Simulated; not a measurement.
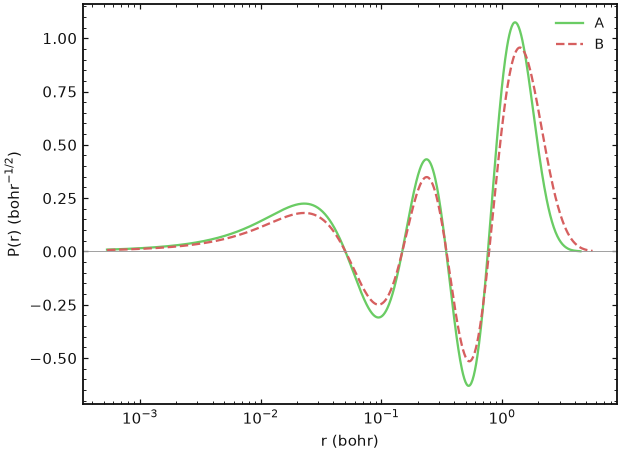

Two charge states of plutonium were computed: Pu³⁺ in [Xe] 4f14 5d10 5f6 6s1 6p6 (5f5/2: 6); Pu¹¹⁺ in [Xe] 4f14 5d10 6s1 6p4 (6p1/2: 2, 6p3/2: 2). The calculation used the in-house radial solver at this level: Dirac Kohn-Sham, PBE, spin-unpolarised, spherical densities, finite nucleus.

The plot shows P(r) = r R(r) of the 6p1/2 orbital in both runs (large components where relativistic).

> Assign A and B.

A is Pu¹¹⁺ in [Xe] 4f14 5d10 6s1 6p4 (6p1/2: 2, 6p3/2: 2) (⟨r⟩ = 1.33 bohr, eigenvalue −179.9 eV); B is Pu³⁺ in [Xe] 4f14 5d10 5f6 6s1 6p6 (5f5/2: 6) (⟨r⟩ = 1.56 bohr, eigenvalue −55.4 eV). Fewer electrons screen less, so the orbital shrinks.

Of two timed runs behind this, the shorter needed 0.13 s of wall time and the longer 0.15 s, on one thread (processor not recorded).
